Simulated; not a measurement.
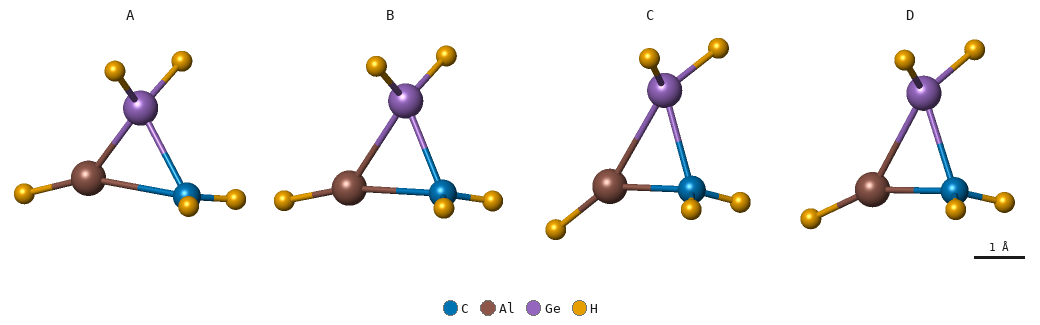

4 geometries from one relaxation of CH$_{5}$AlGe, in shuffled order. The picture is a ball-and-stick view, seen at a tilt.

The calculation used RKS PBE-D4/def2-SVP. Set-up: force threshold 0.03 eV/Å; at most 250 steps.

Q: Order the frames from highest to lowest energy.

A: A, B, D, C. They are steps 0, 1, 3, 8, at +284.8 kJ/mol, +74.3 kJ/mol, +8.00 kJ/mol relative to the last. An H atom moves most after the best rigid fit: 0.76 Å. Largest moves by element: H 0.76 Å, C 0.38 Å, Ge 0.37 Å, Al 0.16 Å. Among the contacts that change: Al–Ge 1.935 → 2.391 Å, Al–C 2.367 → 1.956 Å, C–H 1.060 → 1.110 Å, Ge–H 1.510 → 1.554 Å. Among the angles between lasting bonds that change: C–Ge–Al 72.9° → 51.4°, Al–C–Ge 51.4° → 72.8°, C–Al–H 159.7° → 145.0°. The energy falls by 284.8 kJ/mol in 7 accepted moves (8 points after the start). Largest force component: 7.8 eV/Å at the start, 0.004 eV/Å at the end. The line search rejected the trial step at point 7 of the run, counted from 0.

Cost: the run behind this (8 atoms in its input) needed 17 s of wall time on 2 threads of Intel Xeon Platinum 8259CL. Launch command: `dft run in.yaml --threads 2 --pin off --events-out ev --progress --plain --max-ram 4352MiB`. The host was shared with other jobs. The program was a development build.
